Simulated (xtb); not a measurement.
**CH7N2Si (SMILES C[Si](N)N): a first try and a second**

Wanted: a single-point energy of CH7N2Si, GFN2-xTB.

The calculation is run with xtb 6.7.1.

## (1) The system as given

CH7N2Si: 11 atoms, total charge 0, spin state doublet. As SMILES, `C[Si](N)N`. The shape is that of a PBE0-D4/def2-TZVP optimisation. This is one conformer, not always the lowest.

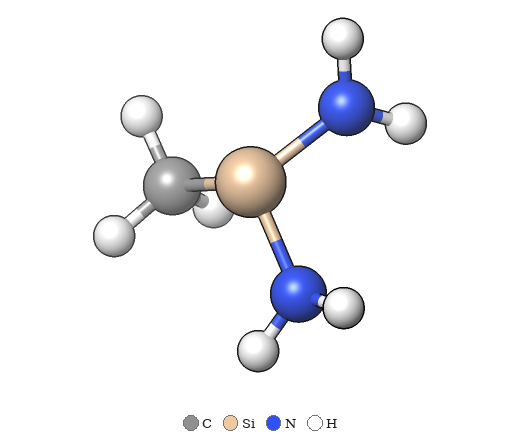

Viewed from a chosen angle; carbon grey, silicon light orange, nitrogen blue, hydrogen white.

## (2) First attempt

.CHRG

```
0
```

.UHF

```
1
```

mol.coord

```
$coord
     -1.342461438934      2.605554380634     -0.505501738337  c
      1.175976567355      0.221286929194      0.277411795095  si
     -0.049321851853     -1.587558917298      2.698528905966  n
      1.936780305129     -1.907489550197     -2.045817502520  n
     -0.758158121200      3.780586084926     -2.097218053110  h
     -1.717194129447      3.852584650275      1.097930878408  h
     -3.099150844386      1.637636659601     -1.016105737211  h
      0.997964366415     -3.007310154729      3.417380723773  h
     -1.089049165622     -0.755134559400      4.060076578758  h
      0.833936138797     -3.403396750451     -2.465336702187  h
      3.234077289685     -1.544095216432     -3.382231817855  h
$end
```

On the command line:

```
xtb mol.coord --gfn 2 --iterations 5 --sp -P 1 | tee mol.out
```

Output:

```text
* xtb version 6.7.1
   ID    Z sym.   atoms
    1    6 c      1
    2   14 si     2
    3    7 n      3, 4
    4    1 h      5-11

           -------------------------------------------------
          |                Calculation Setup                |
           -------------------------------------------------

          program call               : xtb mol.coord --gfn 2 --iterations 5 --sp -P 1
          coordinate file            : mol.coord
          omp threads                :                     1

           -------------------------------------------------
          |                 G F N 2 - x T B                 |
           -------------------------------------------------

[... 2 lines left out ...]
        zeta-weighting                 0.500000
[... 34 lines left out ...]
          :  -> SCF convergence          0.1000000E-05 Eh   :
          :  -> wf. convergence          0.1000000E-03 e    :
[... 12 lines left out ...]
   *** convergence criteria cannot be satisfied within 5 iterations ***
[... 1 line left out ...]
         #    Occupation            Energy/Eh            Energy/eV
      -------------------------------------------------------------
         1        2.0000           -0.6881684             -18.7260
       ...           ...                  ...                  ...
         7        2.0000           -0.4541119             -12.3570
         8        2.0000           -0.4520481             -12.3009
         9        2.0000           -0.4374499             -11.9036
[... 8 lines of this table left out ...]
        18                          0.0498440               1.3563
       ...                                ...                  ...
        28                          0.7125333              19.3890
      -------------------------------------------------------------
                  HL-Gap            0.1453610 Eh            3.9555 eV
             Fermi-level           -0.2469498 Eh           -6.7198 eV

 SCC (total)                   0 d,  0 h,  0 min,  0.004 sec
 SCC setup                      ...        0 min,  0.000 sec (  2.708%)
 Dispersion                     ...        0 min,  0.000 sec (  2.157%)
 classical contributions        ...        0 min,  0.000 sec (  0.478%)
 integral evaluation            ...        0 min,  0.001 sec ( 20.953%)
 iterations                     ...        0 min,  0.001 sec ( 28.828%)
 molecular gradient             ...        0 min,  0.002 sec ( 40.631%)
 printout                       ...        0 min,  0.000 sec (  3.984%)

########################################################################
[ERROR] Program stopped due to fatal error
-3- Single point calculation terminated
-2- xtb_calculator_singlepoint: Electronic structure method terminated
-1- scf: Self consistent charge iterator did not converge
########################################################################
```

Standard error:

```text
ERROR STOP
Error termination. Backtrace:
abnormal termination of xtb
```

It took 0.069 s on 1 thread of Intel Xeon at 2.70GHz, shared host.

## (3) Reading the log

No converged result was reached.

The log says `1- scf: Self consistent charge iterator did not converge`. In place of `xtb mol.coord --gfn 2 --iterations 5 --sp -P 1 | tee mol.out` the sound input has `xtb mol.coord --iterations 12 -I xtb.inp --scc | tee mol.out`. These settings are changed for another try.

## (4) The mended input

xtb.inp

```
$chrg 0
$spin 1
$end
```

mol.coord is that of step 2.

On the command line:

```
xtb mol.coord --iterations 12 -I xtb.inp --scc | tee mol.out
```

Output (excerpt; [...] marks lines left out):

```text
* xtb version 6.7.1
[...]
          :  # basis functions                  29          :
[...]
          :  # electrons                        25          :
[...]
          :  Hamiltonian                  GFN2-xTB          :
[...]
          :  net charge                          0          :
          :  unpaired electrons                  1          :
[...]
   *** convergence criteria satisfied after 12 iterations ***
[...]
         ::                     SUMMARY                     ::
         :::::::::::::::::::::::::::::::::::::::::::::::::::::
         :: total energy             -13.234930929883 Eh    ::
         :: gradient norm              0.019008271206 Eh/a0 ::
         :: HOMO-LUMO gap              3.954337932824 eV    ::
         ::.................................................::
         :: SCC energy               -13.408002264893 Eh    ::
         :: -> isotropic ES            0.034628817798 Eh    ::
         :: -> anisotropic ES          0.002938615157 Eh    ::
         :: -> anisotropic XC          0.005618008724 Eh    ::
         :: -> dispersion             -0.005802555605 Eh    ::
         :: repulsion energy           0.173071335010 Eh    ::
         :: add. restraining           0.000000000000 Eh    ::
         :: total charge               0.000000000000 e     ::
         :::::::::::::::::::::::::::::::::::::::::::::::::::::
[...]
        13        1.0000           -0.2572494              -7.0001 (HOMO)
        14                         -0.1119301              -3.0458 (LUMO)
[...]
molecular dipole:
                 x           y           z       tot (Debye)
 q only:        0.420      -0.081       0.137
   full:       -0.115      -0.171       0.043       0.536
molecular quadrupole (traceless):
[...]
          | TOTAL ENERGY              -13.234930929883 Eh   |
          | GRADIENT NORM               0.019008271206 Eh/α |
          | HOMO-LUMO GAP               3.954337932824 eV   |
           -------------------------------------------------
[...]
```

Standard error:

```text
normal termination of xtb
```

Wall time 0.054 s (1 thread of Intel Xeon at 2.70GHz, shared host).

## (5) What came out

At GFN2-xTB:

| quantity | value |
| --- | --- |
| total energy | -13.23493 Eh |
| dipole moment | 0.54 D |
| HOMO energy (partly filled) | -7.00 eV |
| LUMO energy | -3.05 eV |
| dispersion energy | -15.23 kJ/mol |
| mean polarisability (D4 model) | 68.5 bohr³ |
